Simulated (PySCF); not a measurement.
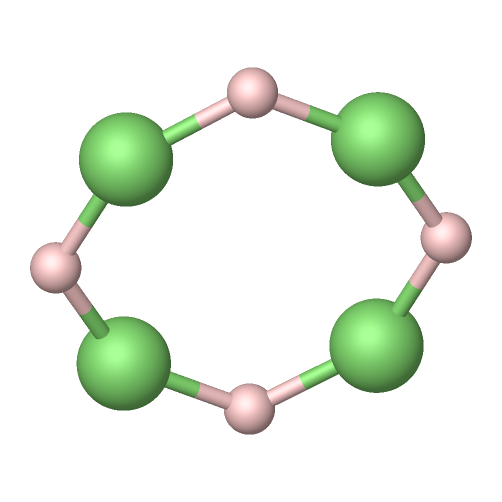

Rendered structure (ball-and-stick style). Colours: lithium green, hydrogen pink.

Computed geometry: PBE0-D3(BJ)/def2-SVP optimisation. No frequency run is at hand to confirm it as a minimum.

Which formula does it have?

Answer. Li₄H₄, 8 atoms: 4 lithium and 4 hydrogen.

How many bonds of each kind are drawn?

Answer. 8 Li–H. Sticks follow a distance rule.

Timing: the PBE0-D3(BJ)/def2-SVP geometry optimisation behind this (8 atoms in its input) took 8.3 s (wall time) on one thread (processor not recorded).
